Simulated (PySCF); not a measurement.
# trimethylgallium (C₃H₉Ga): NMR shifts, electronic excitations and K edges in gas and solvents, part 2 of 2

PySCF 2.14.0. Atoms count from 0. Earlier steps stand in the parts before.

### Step 6. Ultraviolet spectrum: PBE0/def2-SVPD in dichloromethane

The job: settings as JSON, then the geometry in Å.

```
{"job": {"kind": "uv", "xc": "PBE0", "basis": "def2-SVPD", "solvent": "dichloromethane", "nstates": 6, "ntriplets": 0}, "charge": 0, "multiplicity": 1}
C     -1.286205     1.466572     0.124433
Ga     0.004628    -0.030011     0.088697
C      1.920572     0.375765     0.351204
C     -0.631040    -1.874333    -0.217020
H     -1.088961     2.155226    -0.714522
H     -1.166427     2.058643     1.046831
H     -2.332951     1.135856     0.056935
H      2.241504     1.197502    -0.309384
H      2.571759    -0.492520     0.172595
H      2.088977     0.719857     1.385911
H     -0.970790    -1.975864    -1.262208
H      0.145485    -2.632404    -0.038475
H     -1.502035    -2.102082     0.418459
```

With the program's defaults for keys left out, this is: TDDFT PBE0/def2-SVPD, vertical, IEF-PCM dichloromethane (non-equilibrium linear response), core orbitals frozen in the response.

What it wrote:

```text
coarse grid: 45208 points
cycle   1  E = -2043.7762433403  dE = -6.035e-01  |g| = 6.706e-01  |ddm| = 3.985e+00
cycle   2  E = -2043.7405108565  dE =  3.573e-02  |g| = 8.183e-01  |ddm| = 1.593e+00
cycle   3  E = -2043.8646219950  dE = -1.241e-01  |g| = 3.829e-02  |ddm| = 9.011e-01
cycle   4  E = -2043.8647803336  dE = -1.583e-04  |g| = 1.495e-02  |ddm| = 5.831e-02
cycle   5  E = -2043.8648268503  dE = -4.652e-05  |g| = 3.879e-04  |ddm| = 1.939e-02
cycle   6  E = -2043.8648268940  dE = -4.376e-08  |g| = 9.251e-05  |ddm| = 1.279e-03
final grid: 95264 points
cycle   7  E = -2043.8648366001  dE = -4.248e-08  |g| = 6.757e-05  |ddm| = 4.674e-03
cycle   8  E = -2043.8648366008  dE = -7.303e-10  |g| = 5.500e-05  |ddm| = 3.652e-04
cycle   9  E = -2043.8648366016  dE = -7.426e-10  |g| = 1.043e-05  |ddm| = 7.678e-05
converged SCF energy = -2043.8648366016

Static polarisability (au): isotropic 86.448, principal 70.610 93.369 95.365

Singlet excitations
state   eV       nm        f      main configurations
  1   5.5826    222.1   0.00001   H->L 0.99
  2   5.5959    221.6   0.00003   H-1->L 0.99
  3   6.4464    192.3   0.11360   H->L+1 0.98
  4   6.4592    191.9   0.14007   H-1->L+1 0.98
  5   7.7065    160.9   0.00630   H->L+2 0.75, H-1->L+3 0.21
  6   7.7385    160.2   0.04399   H-1->L+3 0.55, H->L+3 0.20, H->L+2 0.17
```

Wall time 37 s (1 thread, shared host).

This run: HOMO -7.35 eV, LUMO -0.23 eV; lowest singlet 5.58 eV.

### Step 7. Excited states and response: PBE0/def2-SVPD in dimethylsulfoxide

Settings changed since step 6:

```diff
@@ -1,2 +1,2 @@
-{"job": {"kind": "uv", "xc": "PBE0", "basis": "def2-SVPD", "solvent": "dichloromethane", "nstates": 6, "ntriplets": 0}, "charge": 0, "multiplicity": 1}
+{"job": {"kind": "uv", "xc": "PBE0", "basis": "def2-SVPD", "solvent": "dimethylsulfoxide", "nstates": 6, "ntriplets": 0}, "charge": 0, "multiplicity": 1}
 C     -1.286205     1.466572     0.124433
```

Method: TDDFT PBE0/def2-SVPD, vertical, IEF-PCM dimethylsulfoxide (non-equilibrium linear response), core orbitals frozen in the response.

What it wrote:

```text
coarse grid: 45208 points
cycle   1  E = -2043.7769232740  dE = -6.042e-01  |g| = 6.702e-01  |ddm| = 3.985e+00
cycle   2  E = -2043.7415789318  dE =  3.534e-02  |g| = 8.170e-01  |ddm| = 1.593e+00
cycle   3  E = -2043.8650837169  dE = -1.235e-01  |g| = 3.837e-02  |ddm| = 9.002e-01
cycle   4  E = -2043.8652434305  dE = -1.597e-04  |g| = 1.492e-02  |ddm| = 5.913e-02
cycle   5  E = -2043.8652898020  dE = -4.637e-05  |g| = 3.792e-04  |ddm| = 1.918e-02
cycle   6  E = -2043.8652898470  dE = -4.503e-08  |g| = 9.573e-05  |ddm| = 1.249e-03
final grid: 95264 points
cycle   7  E = -2043.8652996389  dE = -4.289e-08  |g| = 6.586e-05  |ddm| = 4.695e-03
cycle   8  E = -2043.8652996397  dE = -7.344e-10  |g| = 5.516e-05  |ddm| = 3.768e-04
cycle   9  E = -2043.8652996405  dE = -8.058e-10  |g| = 1.293e-05  |ddm| = 8.010e-05
converged SCF energy = -2043.8652996405

Static polarisability (au): isotropic 90.466, principal 74.783 97.259 99.354

Singlet excitations
state   eV       nm        f      main configurations
  1   5.6154    220.8   0.00002   H->L 0.99
  2   5.6280    220.3   0.00003   H-1->L 0.99
  3   6.4545    192.1   0.11835   H->L+1 0.98
  4   6.4663    191.7   0.14519   H-1->L+1 0.98
  5   7.6999    161.0   0.00664   H->L+2 0.76, H-1->L+3 0.22
  6   7.7337    160.3   0.04592   H-1->L+3 0.53, H->L+3 0.21, H->L+2 0.14
```

Run time: 37 s. Hardware: 1 thread, shared host.

This run: HOMO -7.33 eV, LUMO -0.18 eV; lowest singlet 5.62 eV.

### Step 8. K-edge absorption: BHandHLYP/def2-SVPD+aug-pcX-1+pcseg-1

Settings changed since step 7:

```diff
@@ -1,2 +1,2 @@
-{"job": {"kind": "uv", "xc": "PBE0", "basis": "def2-SVPD", "solvent": "dimethylsulfoxide", "nstates": 6, "ntriplets": 0}, "charge": 0, "multiplicity": 1}
+{"job": {"kind": "xas", "xc": "BHandHLYP", "basis": {"default": "aug-pcX-1", "H": "pcseg-1", "Ga": "def2-SVPD"}}, "charge": 0, "multiplicity": 1}
 C     -1.286205     1.466572     0.124433
```

Method: core-valence-separated TDA BHandHLYP/aug-pcX-1 H:pcseg-1 Ga:def2-SVPD, K edges, non-relativistic, gas phase.

What it wrote:

```text
coarse grid: 45208 points
cycle   1  E = -2044.1667920438  dE = -5.713e-01  |g| = 5.027e-01  |ddm| = 3.506e+00
cycle   2  E = -2044.1809588714  dE = -1.417e-02  |g| = 4.705e-01  |ddm| = 9.492e-01
cycle   3  E = -2044.2188720926  dE = -3.791e-02  |g| = 3.544e-02  |ddm| = 4.171e-01
cycle   4  E = -2044.2189899774  dE = -1.179e-04  |g| = 2.125e-02  |ddm| = 5.068e-02
cycle   5  E = -2044.2190726120  dE = -8.263e-05  |g| = 1.102e-03  |ddm| = 2.466e-02
cycle   6  E = -2044.2190729985  dE = -3.865e-07  |g| = 1.648e-04  |ddm| = 2.605e-03
final grid: 95264 points
cycle   7  E = -2044.2190625174  dE = -1.769e-08  |g| = 1.347e-04  |ddm| = 1.297e-03
cycle   8  E = -2044.2190625187  dE = -1.219e-09  |g| = 1.368e-04  |ddm| = 3.232e-04
cycle   9  E = -2044.2190625210  dE = -2.355e-09  |g| = 1.179e-05  |ddm| = 1.385e-04
cycle  10  E = -2044.2190625210  dE = -2.865e-11  |g| = 2.120e-06  |ddm| = 1.423e-05
converged SCF energy = -2044.2190625210

C K edge
   eV          f      from atoms
  284.094   0.00251   C3
  284.113   0.00229   C2
  284.126   0.00222   C0
  284.491   0.00029   C0
  284.497   0.00036   C2
  284.505   0.00050   C3
  285.627   0.03267   C0
  285.633   0.01829   C2
  285.636   0.03290   C3
  285.710   0.02742   C0
  285.716   0.03016   C2
  285.717   0.02577   C3
  285.756   0.02540   C0
  285.768   0.02773   C2
  285.787   0.02759   C3
  286.568   0.00375   C2
```

It took 24 s on 1 thread, shared host.

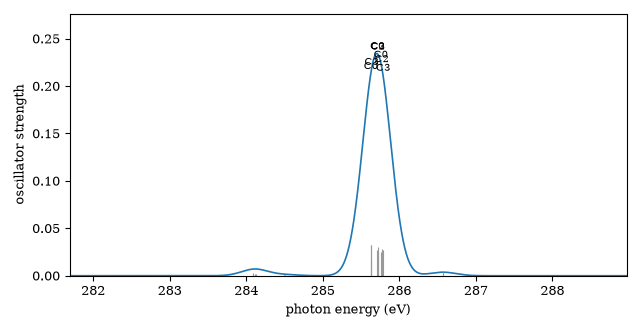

The C K edge. Lines are broadened to a width of 0.40 eV (Gaussian).

### Step 9. Comparing the runs: NMR shifts

Shifts (ppm), means over like atoms, with basis size and wall time:

| run | C0 | H4 | Ga1 | functions | time |
| --- | --- | --- | --- | --- | --- |
| PBE0/pcSseg-1 in dichloromethane | -1.1 | 0.04 | 693 | 137 | 37 s |
| PBE0/pcSseg-1 in dimethylsulfoxide | -1.3 | 0.02 | 686 | 137 | 29 s |

The continuum's effect on the ground state:

```csv
solvent,ε,polarisation energy (Eh),μ (D)
dichloromethane,8.93,-0.0029,0.06
dimethylsulfoxide,46.83,-0.0035,0.06
```

### Step 10. Run by run: electronic excitations

Excitations and ground-state properties, with basis size and wall time:

```csv
run,lowest singlet (eV),brightest (eV),f,gap (eV),α (Å³),μ (D),functions,time
PBE0/def2-SVPD,5.42,6.44,0.101,6.94,9.98,0.01,170,55 s
PBE0/def2-SVPD in dichloromethane,5.58,6.46,0.140,7.12,12.81,0.02,170,37 s
PBE0/def2-SVPD in dimethylsulfoxide,5.62,6.47,0.145,7.16,13.41,0.02,170,37 s
```

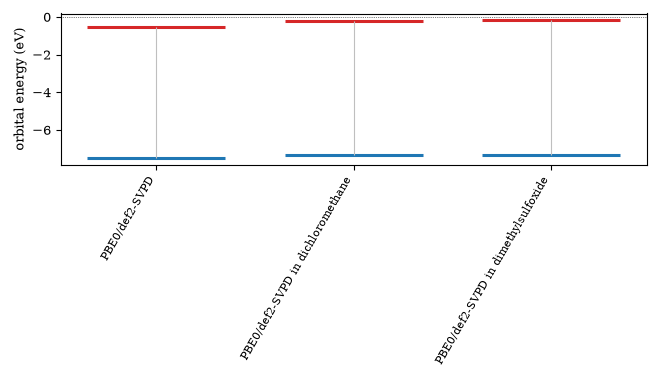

HOMO (blue) and LUMO (red) run by run.

The continuum's effect on the ground state:

```
          solvent      ε  polarisation energy (Eh)  μ (D)
  dichloromethane   8.93                   -0.0028   0.02
dimethylsulfoxide  46.83                   -0.0033   0.02
```

### Step 11. What came out

What follows sums up all 2 parts.

| quantity | value |
| --- | --- |
| point group | C1 |
| rotational constants (main isotopes) | 5.00, 4.82, 2.57 GHz |
| 13C shifts against TMS (PBE0/pcSseg-1, dichloromethane, means over atoms taken as alike) | -1.1 ppm |
| 1H shifts against TMS (PBE0/pcSseg-1, dichloromethane, means over atoms taken as alike) | 0.04 ppm |
| 71Ga shifts against GaH4- (PBE0/pcSseg-1, dichloromethane) | 693 ppm |
| lowest singlet (PBE0/def2-SVPD) | 5.42 eV (229 nm), f = 0.000 |
| brightest single state of those computed | state 4, 6.44 eV, f = 0.101 |
| surface potential, least and greatest | -0.41 V and 2.10 V |
| C K edge | first line 284.09 eV, strongest 285.64 eV (f = 0.033) |
| range of the shift of Ga1 | 686 to 693 ppm |
| range of the lowest singlet | 5.42 to 5.62 eV |

What this shows: The optimisation took 4 steps and gained 0.118 eV; among the close pairs (by a distance rule), Ga1–C3 changed most, from 2.047 to 1.975 Å. At PBE0/pcSseg-1: Shielding is most anisotropic at Ga1 (span 322 ppm, paramagnetic term -1637 ppm). The first singlet state (HOMO→LUMO 0.99) lies at 5.42 eV and is dark; of the 6 states computed, the strongest absorption comes from states 3 to 4 together at 6.44 eV. At the C edge the strongest single line lifts a 1s electron of C3 into several orbitals, led by LUMO+3 (weight 0.21), 1.5 eV above the first line. Absolute edge energies from this method are off by several eV; spacings are better. In ppm, Ga1 moves most: its shift spreads over 8 ppm, from 686 (PBE0/pcSseg-1 in dimethylsulfoxide) to 693 (PBE0/pcSseg-1 in dichloromethane). The continuum holds electrostatics alone: no hydrogen bonds to the solvent, and the gas-phase geometry is kept. The lowest singlet runs from 5.42 eV (PBE0/def2-SVPD) to 5.62 eV (PBE0/def2-SVPD in dimethylsulfoxide), while the orbital gap spans 6.94 to 7.16 eV. The lowest state need not be the same one in every run. Spin-orbit coupling is left out, which matters for shieldings and couplings at and beside the heavy atoms.
